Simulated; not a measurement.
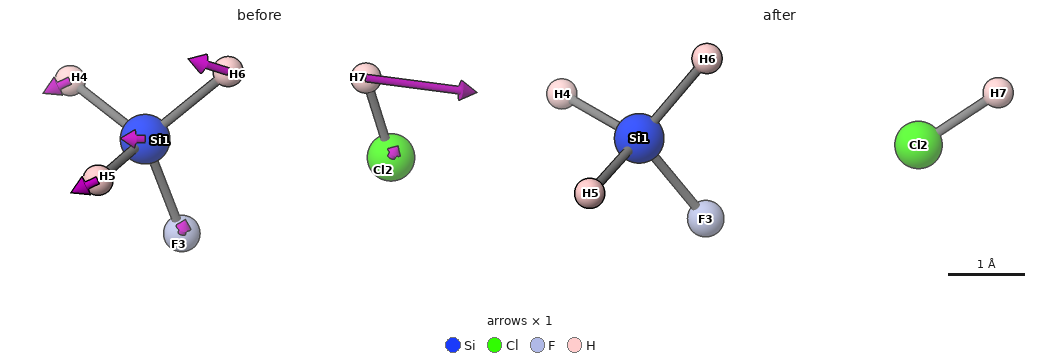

The structure of SiH4ClF before (left) and after (right) a relaxation, at one scale. The purple arrows give the displacements, at their true length.

The picture is a ball-and-stick view, seen at a tilt.

The run was meant to prepare an end point of a later path (reaction) calculation, from a guessed geometry; whether the relaxed structure still is that end point isn't judged here.

Level of theory: RKS CAM-B3LYP-D4/def2-SVP. Settings: no spin polarisation; force threshold 0.03 eV/Å; at most 50 steps.

What changed between the two?

The energy falls by 19.7 kJ/mol in 25 accepted moves (31 points after the start). The largest force component goes from 1.2 to 0.0012 eV/Å. The line search rejected the trial steps at points 8, 11, 17, 21, 24, 27 of the run, counted from 0. The forces were under the threshold at step 10 (counted from 0), but the run went on from there. H7 moves most after the best rigid fit: 1.55 Å. Largest moves by element: H 1.55 Å, Si 0.35 Å, F 0.24 Å, Cl 0.21 Å. Some distances before and after: Cl2–H7 1.329 → 1.287 Å, Si1–H6 1.468 → 1.482 Å, Si1–F3 1.615 → 1.622 Å. Bond angles that change, for instance: F3–Si1–H6 113.1° → 108.9°.

The CAM-B3LYP-D4/def2-SVP relaxation behind this (7 atoms in its input) needed 43 s of wall time on 2 threads of Arm Neoverse V1, with a peak memory of 0.14 GiB. Command: `dft run input.yaml --threads 2 --pin off --max-ram 3072MiB --backend cpu --events-out ev --progress --plain --runs-dir out`. The host was shared, so the time is rough. The program was a development build.
